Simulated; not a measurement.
CH₃: geometry relaxation

The run: geometry relaxation of CH₃, multiplicity 2. Method and program: B3LYP/def2-SVP, UKS.

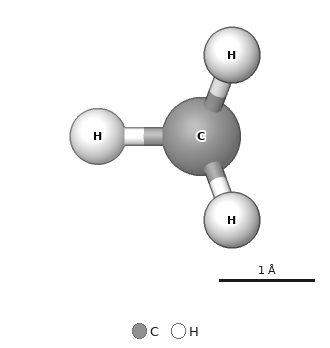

Fig. 1: The structure as given in the input (ball-and-stick view, seen at a tilt). Bond lengths as drawn: C–H 1.09 to 1.10 Å.

The input:
```yaml
crystal:
  periodic: [false, false, false]
  atoms:
    - {symbol: C, position_ang: [1.587000, -0.368900, -0.853000]}
    - {symbol: H, position_ang: [1.279900, -0.144300, -1.882900]}
    - {symbol: H, position_ang: [2.618100, -0.040700, -0.722200]}
    - {symbol: H, position_ang: [1.561700, -1.464800, -0.790200]}
basis:
  gaussian:
    orbitals: def2-SVP
magnetization:
  spin_polarized: true
  initial_magnetization: 1
hamiltonian:
  xc: {name: B3LYP}
relax: {}
```

Launched with:
```bash
dft run molecule.yaml --threads 1 --pin off --max-ram 3480MiB --events-out events.jsonl --progress --plain --runs-dir runs
```

Output:
```
The last accepted step is kept in runs//last_step.txt (removed where the run ends without a failure and the disk answers)
Functional definition: B3LYP
  name "B3LYP"
  parameter a0 = 0.2
  parameter ax = 0.72
  parameter ac = 0.81
  exchange = (1 - a0 - ax)*slater_x + ax*b88_x + a0*exact_x
  correlation = (1 - ac)*vwn_rpa_c + ac*lyp_c
326 factors; integrals over basis functions are off by at most 4.5e-4 eV
mean field evaluation 1: about -1080.6803 eV, gradient 2.0e1 eV
mean field evaluation 2: about -1080.6608 eV, gradient 2.0e1 eV
mean field evaluation 4: about -1082.8755 eV, gradient 2.1e-1 eV
mean field evaluation 8: about -1082.8745 eV, gradient 1.1e-3 eV
mean field -1082.87451915 eV, -39.7949045801 hartree, gradient 5.2e-5 eV, S^2 0.752347; 0 other end points of the search recorded, 0 dependent functions left out
the calculation of the forces begins
reference -1082.87465908 eV, -39.7949097225 hartree; 5, 4 occupied and 24, 25 virtual orbitals, 326 factors
relax step   1: F+E_penalty+E_count = -1082.87451915 eV  Δ(F+E_penalty+E_count) = +0.000e0 eV  max|allowed force component| = 1.723e0 eV/Å  Δτ_max = 0.0000 Å  (20 SCF iters, accepted)
these checks for a lower state are left out or cut short: starts, cluster_reference, orbital_swaps, neighbouring_geometries, increment
326 factors; integrals over basis functions are off by at most 5.2e-4 eV
mean field evaluation 16: about -1083.1759 eV, gradient 3.7e-4 eV
mean field -1083.17593319 eV, -39.8059813416 hartree, gradient 8.2e-6 eV, S^2 0.753240; 0 other end points of the search recorded, 0 dependent functions left out
the calculation of the forces begins
reference -1083.17607993 eV, -39.8059867345 hartree; 5, 4 occupied and 24, 25 virtual orbitals, 326 factors
relax step   2: F+E_penalty+E_count = -1083.17593319 eV  Δ(F+E_penalty+E_count) = -3.014e-1 eV  max|allowed force component| = 8.875e-1 eV/Å  Δτ_max = 0.1435 Å  (24 SCF iters, accepted)
these checks for a lower state are left out or cut short: starts, cluster_reference, orbital_swaps, neighbouring_geometries, increment
326 factors; integrals over basis functions are off by at most 4.5e-4 eV
mean field -1083.26897178 eV, -39.8094004468 hartree, gradient 4.2e-6 eV, S^2 0.753640; 0 other end points of the search recorded, 0 dependent functions left out
the calculation of the forces begins
reference -1083.26912229 eV, -39.8094059779 hartree; 5, 4 occupied and 24, 25 virtual orbitals, 326 factors
relax step   3: F+E_penalty+E_count = -1083.26897178 eV  Δ(F+E_penalty+E_count) = -9.304e-2 eV  max|allowed force component| = 2.185e-2 eV/Å  Δτ_max = 0.1536 Å  (25 SCF iters, accepted)
these checks for a lower state are left out or cut short: starts, cluster_reference, orbital_swaps, neighbouring_geometries, increment
326 factors; integrals over basis functions are off by at most 4.5e-4 eV
mean field evaluation 32: about -1083.2691 eV, gradient 1.7e-5 eV
mean field -1083.26909088 eV, -39.8094048237 hartree, gradient 1.7e-5 eV, S^2 0.753634; 0 other end points of the search recorded, 0 dependent functions left out
the calculation of the forces begins
reference -1083.26924142 eV, -39.8094103560 hartree; 5, 4 occupied and 24, 25 virtual orbitals, 326 factors
relax step   4: F+E_penalty+E_count = -1083.26909088 eV  Δ(F+E_penalty+E_count) = -1.191e-4 eV  max|allowed force component| = 4.004e-3 eV/Å  Δτ_max = 0.0073 Å  (19 SCF iters, accepted)
```

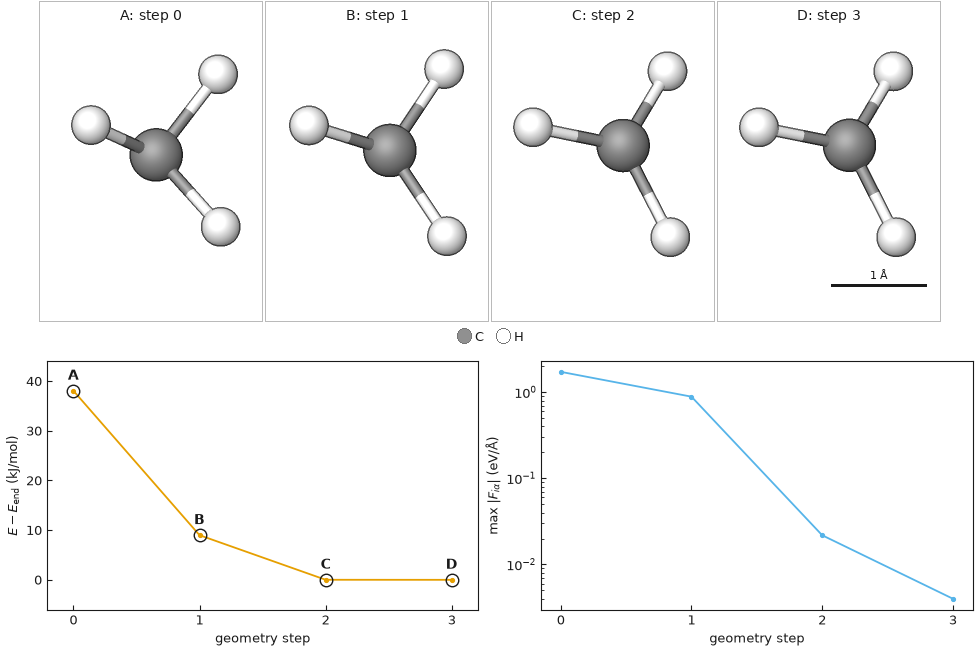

Fig. 2: Frames of the relaxation (ball-and-stick view, seen at a tilt) above the curves, on which the letters mark them (the first geometry is step 0 here and step 1 in the log).

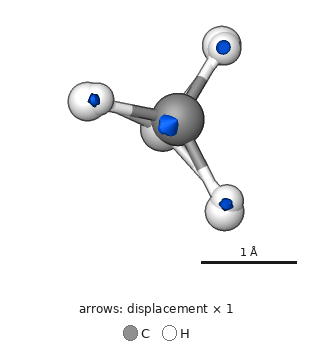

Fig. 3: Start (faint) and end (solid) with the displacements as blue arrows, at true length (ball-and-stick view, seen at a tilt). The two geometries are laid on each other by the best rigid fit. The energy falls by 38.1 kJ/mol in 3 geometry steps. Largest force component: 1.7 eV/Å at the start, 0.004 eV/Å at the end. C1 moves most after the best rigid fit: 0.30 Å. By element the largest moves are C 0.30 Å, H 0.13 Å. Distances before and after: C1–H2 1.098 → 1.091 Å. Among the angles that change: H2–C1–H4 104.6° → 120.0°, H2–C1–H3 108.4° → 120.0°. (Atoms are counted from 1 in the order of the input.)

```
326 factors; integrals over basis functions are off by at most 4.5e-4 eV
mean field -1083.26909088 eV, -39.8094048237 hartree, gradient 1.7e-5 eV, S^2 0.753634; 1 other end points of the search recorded, 0 dependent functions left out
the calculation of the forces begins
reference -1083.26924142 eV, -39.8094103560 hartree; 5, 4 occupied and 24, 25 virtual orbitals, 326 factors
Total energy: -1083.26924142 eV, -39.8094103560 hartree
Atom 0 at     1.761479    -0.504532    -1.061852 Å, force     0.000342    -0.000480    -0.000658 eV/Å
Atom 1 at     1.186098    -0.055544    -1.872364 Å, force    -0.002532     0.002081    -0.003205 eV/Å
Atom 2 at     2.606563     0.033064    -0.630110 Å, force     0.003416     0.002403     0.002027 eV/Å
Atom 3 at     1.492561    -1.491688    -0.683974 Å, force    -0.001226    -0.004004     0.001836 eV/Å
Dipole moment:     0.000119    -0.000084    -0.000132 e Å
```

Trajectory as extended XYZ (Å, eV, eV/Å), 4 frames, from step=1 to step=4:
```
4
Properties=species:S:1:pos:R:3:forces:R:3 step=1 energy=-1082.87452
C     1.5870   -0.3689   -0.8530    1.0351  -1.2076  -1.7233
H     1.2799   -0.1443   -1.8829   -0.6493   0.6885   0.1863
H     2.6181   -0.0407   -0.7222    0.0978   0.6065   0.7074
H     1.5617   -1.4648   -0.7902   -0.4836  -0.0874   0.8297
4
Properties=species:S:1:pos:R:3:forces:R:3 step=2 energy=-1083.17593
C     1.6645   -0.4356   -0.9536    0.5736  -0.5294  -0.7872
H     1.2143   -0.0749   -1.9144    0.2006  -0.1663   0.8486
H     2.6448    0.0138   -0.6633   -0.7502  -0.1918  -0.0383
H     1.5231   -1.5220   -0.7170   -0.0240   0.8875  -0.0231
4
Properties=species:S:1:pos:R:3:forces:R:3 step=3 energy=-1083.26897
C     1.7570   -0.5015   -1.0570    0.0133  -0.0081  -0.0132
H     1.1872   -0.0563   -1.8745    0.0068  -0.0059   0.0201
H     2.6086    0.0324   -0.6315   -0.0211  -0.0079  -0.0041
H     1.4939   -1.4933   -0.6853    0.0009   0.0219  -0.0028
4
Properties=species:S:1:pos:R:3:forces:R:3 step=4 energy=-1083.26909
C     1.7615   -0.5045   -1.0619    0.0003  -0.0005  -0.0007
H     1.1861   -0.0555   -1.8724   -0.0025   0.0021  -0.0032
H     2.6066    0.0331   -0.6301    0.0034   0.0024   0.0020
H     1.4926   -1.4917   -0.6840   -0.0012  -0.0040   0.0018
```

Key numbers:

| quantity | value |
| --- | --- |
| outcome | converged |
| total energy | −39.809410 hartree |
| basis functions | 29 |
| largest force | 0.005 eV/Å |
| ⟨S²⟩ | 0.754 |
| SCF solution under orbital rotations | stable |
| dipole moment | 0.00 D |
| hardware | 1 thread of Arm Neoverse V1, 24 GiB of memory available, shared host |
| wall time | 2.6 s |
| peak memory | 0.087 GiB |
